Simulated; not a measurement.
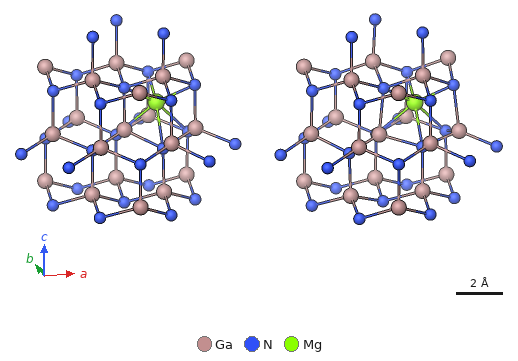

Two geometries of a defect cell of composition Ga96N96Mg, drawn at one scale. One is the start of a relaxation, the other its converged end. A ball-and-stick model of the atoms within 5.0 Å of the atom that moves most (axes of the cell of the calculation (origin shifted)), seen slightly off an axis.

Method: DFT, PBEsol, PAW, plane waves. (plane-wave cutoff 420 eV; k-point mesh 1 × 1 × 1; mesh shifted by (0.25, 0.25, 0.25); no spin polarisation; atoms relaxed in a fixed cell; force threshold 0.03 eV/Å; at most 80 steps)

Which geometry has the lower energy?

Answer. The right one is the relaxed one. After 5 geometry steps the energy has fallen by 5.453 eV per cell of the calculation. The largest force component goes from 5.9 to 0.021 eV/Å. The largest move is that of a Ga atom, 0.31 Å along [−2 −1 −2]. By element the largest moves are Ga 0.31 Å, N 0.18 Å, Mg 0.04 Å. The cell stays as it was. Some distances before and after: Ga–Mg 2.062 → 2.353 Å, Ga–Mg 2.095 → 2.354 Å, Ga–Mg 2.118 → 2.355 Å, Ga–Mg 2.410 → 2.589 Å. Bond angles that change, for instance: Ga–N–Ga 107.5° → 127.6°, Ga–N–Ga 109.2° → 127.9°, N–Ga–N 110.8° → 98.6°.

The PBEsol relaxation behind this (193 atoms in its input) took 13 s (wall time) on one NVIDIA GB200 GPU, with 8 threads of Arm Neoverse V2. Command: `dft run in.yaml --threads 8 --pin off --max-ram 118750MiB --runs-dir r --events-out ev --progress --plain --backend cuda --devices 0, --max-vram 170GiB`. The host was shared with other jobs. The program was a development build.
